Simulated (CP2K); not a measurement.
**SiPH5O2 (SMILES O[SiH2]OP) at PM6**

What is the energy difference between two shapes of SiPH5O2 at PM6? 

The results are computed with CP2K 2026.2.

2 further runs of the same task are left out: 2 set aside as unsound or not needed.

**1. The structure to begin with**

The species is SiPH5O2 (9 atoms), meant as a singlet with charge 0. As SMILES, `O[SiH2]OP`. Geometry: relaxed at PBE0-D4/def2-TZVP. This is one conformer, not always the lowest.

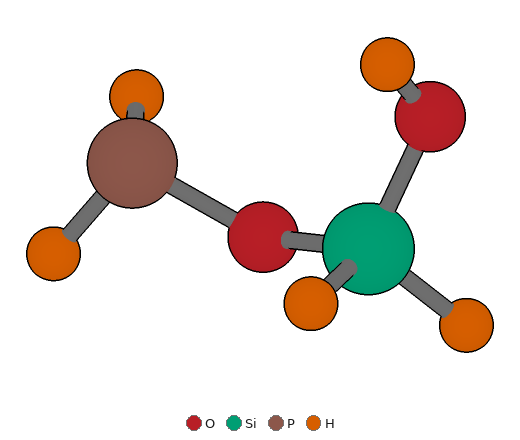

The structure, seen from a chosen angle (oxygen red, silicon teal, phosphorus brown, hydrogen orange).

**2. A single-point energy at PM6**

Input file qs.inp:

```
&GLOBAL
    PROJECT qs
    RUN_TYPE ENERGY
    PRINT_LEVEL MEDIUM
&END

&FORCE_EVAL
    METHOD QUICKSTEP
    &DFT
        CHARGE 0
        MULTIPLICITY 1
        ! Quickstep
        &QS
            METHOD PM6
            EPS_DEFAULT 1.0E-10
            &SE
                &COULOMB
                    CUTOFF [angstrom] 50
                    RC_RANGE [angstrom] 0
                &END
                &EXCHANGE
                    CUTOFF [angstrom] 50
                    RC_RANGE [angstrom] 0
                &END
            &END
        &END
        ! no periodic images
        &POISSON
            PERIODIC NONE
            POISSON_SOLVER ANALYTIC
        &END
        ! SCF settings
        &SCF
            SCF_GUESS ATOMIC
            EPS_SCF 1.0E-07
            MAX_SCF 100
            &DIAGONALIZATION
                ALGORITHM STANDARD
            &END
            &MIXING
                METHOD DIRECT_P_MIXING
                ALPHA 0.4
            &END
        &END
        &PRINT
            &MOMENTS
                PERIODIC F
                REFERENCE COM
                MAX_MOMENT 1
            &END
            &MO ON
                ENERGIES T
                OCCUPATION_NUMBERS T
                NDIGITS 6
                &EACH
                    QS_SCF 0
                &END
                ADD_LAST NUMERIC
            &END
            &HIRSHFELD OFF
            &END
        &END
    &END
    ! structure
    &SUBSYS
        &CELL
            ABC [angstrom] 19.6 19.7 19.9
            PERIODIC NONE
        &END
        &COORD
            O     -0.307900     1.144300    -1.642900
            Si     0.817700     0.562000    -0.606400
            O      0.302400    -0.778100     0.201800
            P     -0.942200    -0.834900     1.277600
            H     -0.998700     1.706900    -1.290600
            H      1.170600     1.605300     0.391300
            H      1.964500     0.123500    -1.421100
            H     -0.305900    -1.590900     2.302600
            H     -1.612000    -1.984300     0.770600
        &END
        &TOPOLOGY
            &CENTER_COORDINATES
            &END
        &END
    &END
&END
```

Run with:

```
$ OMP_NUM_THREADS=1 cp2k.psmp -i qs.inp -o qs.out
```

Standard output, shortened:

```text
CP2K| version string:                                       CP2K version 2026.2
[...]
 GLOBAL| Method name                                                        CP2K
[...]
 GLOBAL| Run type                                                         ENERGY
[...]
                             - Atoms:                                          9
[...]
                             - Spherical basis functions:                     31
[...]
 Number of electrons:                                                         26
[...]
     1 P_Mix/Diag. 0.40E+00    0.0     0.71632625       -26.1883306871 -2.62E+01
[...]
    17 DIIS/Diag.  0.50E-07    0.0     0.00000009       -31.9798021732 -1.78E-12
  *** SCF run converged in    17 steps ***
  Core-core repulsion energy [eV]:                           1452.79021647461059
  Core Hamiltonian energy [eV]:                             -1444.49886188051960
  Two-electron integral energy [eV]:                        -1757.01205437102772
  Electronic energy [eV]:                                   -2323.00488906603368
  Total energy [eV]:                                         -870.21467259142298
  Atomic reference energy [eV]:                               863.02491334373553
  Heat of formation [kcal/mol]:                              -165.79980016742283
[...]
 SE_DIPOLE| Moment [Debye]          1.88584386       0.16419427      -2.10452746
 SE_DIPOLE| Derivative [a.u.]       0.00000000       0.00000000       0.00000000
 ENERGY| Total FORCE_EVAL ( QS ) energy [hartree]            -31.979802173190613
[...]
```

Wall time 0.82 s (1 thread of Intel Xeon 6975P-C (Granite Rapids), shared host); peak memory 0.18 GiB.

**3. The distorted shape**

Input file job.inp:

```
&GLOBAL
  PROJECT job
  RUN_TYPE ENERGY
  PRINT_LEVEL MEDIUM
&END GLOBAL

&FORCE_EVAL
  METHOD QS
  &DFT
    &QS
      METHOD PM6
      EPS_DEFAULT 1.0E-10
      &SE
        &COULOMB
          CUTOFF [angstrom] 50
          RC_RANGE [angstrom] 0
        &END COULOMB
        &EXCHANGE
          CUTOFF [angstrom] 50
          RC_RANGE [angstrom] 0
        &END EXCHANGE
      &END SE
    &END QS
    &POISSON
      PERIODIC NONE
      POISSON_SOLVER ANALYTIC
    &END POISSON
    &SCF
      SCF_GUESS ATOMIC
      EPS_SCF 1.0E-07
      MAX_SCF 100
      &DIAGONALIZATION
        ALGORITHM STANDARD
      &END DIAGONALIZATION
      &MIXING
        METHOD DIRECT_P_MIXING
        ALPHA 0.4
      &END MIXING
    &END SCF
    &PRINT
      &MOMENTS
        PERIODIC F
        REFERENCE COM
        MAX_MOMENT 1
      &END MOMENTS
      &MO ON
        ENERGIES T
        OCCUPATION_NUMBERS T
        NDIGITS 6
        &EACH
          QS_SCF 0
        &END EACH
        ADD_LAST NUMERIC
      &END MO
      &HIRSHFELD OFF
      &END HIRSHFELD
    &END PRINT
  &END DFT
  &SUBSYS
    &CELL
      ABC 19.5 19.7 19.8
      PERIODIC NONE
    &END CELL
    &COORD
      O     -0.267821     1.193261    -1.632057
      Si     0.690811     0.520761    -0.526804
      O      0.359120    -0.733947     0.312175
      P     -0.908436    -0.804460     1.160331
      H     -1.031754     1.590069    -1.228325
      H      1.253949     1.624274     0.430776
      H      1.838202     0.098819    -1.378714
      H     -0.241985    -1.566175     2.182559
      H     -1.653845    -2.063147     0.769710
    &END COORD
    &TOPOLOGY
      &CENTER_COORDINATES
      &END CENTER_COORDINATES
    &END TOPOLOGY
  &END SUBSYS
&END FORCE_EVAL
```

Run with:

```
$ OMP_NUM_THREADS=1 cp2k.psmp job.inp > job.out
```

Standard output, shortened:

```text
CP2K| version string:                                       CP2K version 2026.2
[...]
 GLOBAL| Method name                                                        CP2K
[...]
 GLOBAL| Run type                                                         ENERGY
[...]
                             - Atoms:                                          9
[...]
                             - Spherical basis functions:                     31
[...]
 Number of electrons:                                                         26
[...]
     1 P_Mix/Diag. 0.40E+00    0.0     0.73518111       -26.0091667395 -2.60E+01
[...]
    20 DIIS/Diag.  0.39E-07    0.0     0.00000004       -31.9513069701 -3.55E-14
  *** SCF run converged in    20 steps ***
  Core-core repulsion energy [eV]:                           1479.05324256220842
  Core Hamiltonian energy [eV]:                             -1443.18936829240579
  Two-electron integral energy [eV]:                        -1810.60630590276878
  Electronic energy [eV]:                                   -2348.49252124379018
  Total energy [eV]:                                         -869.43927868158164
  Atomic reference energy [eV]:                               863.02491334373553
  Heat of formation [kcal/mol]:                              -147.91879040425331
[...]
 SE_DIPOLE| Moment [Debye]          2.76761650       0.89233207      -2.01689465
 SE_DIPOLE| Derivative [a.u.]       0.00000000       0.00000000       0.00000000
 ENERGY| Total FORCE_EVAL ( QS ) energy [hartree]            -31.951306970082648
[...]
```

Run time: 0.84 s. Hardware: 1 thread of Intel Xeon 6975P-C (Granite Rapids), shared host; peak memory 0.18 GiB.

**4. Results**

Level: PM6.

| quantity | value |
| --- | --- |
| first shape: total energy | -31.97980 Eh |
| first shape: dipole moment | 2.83 D |
| first shape: HOMO energy | -9.98 eV |
| first shape: heat of formation | -165.8 kcal/mol |
| distorted shape: total energy | -31.95131 Eh |
| distorted shape: dipole moment | 3.54 D |
| distorted shape: HOMO energy | -10.07 eV |
| distorted shape: heat of formation | -147.9 kcal/mol |
| energy change with the atoms displaced | 0.775 eV |

What this shows: With the atoms displaced the energy rises by 0.78 eV (74.8 kJ/mol). The first shape isn't relaxed at this level, so the change isn't measured from a minimum.
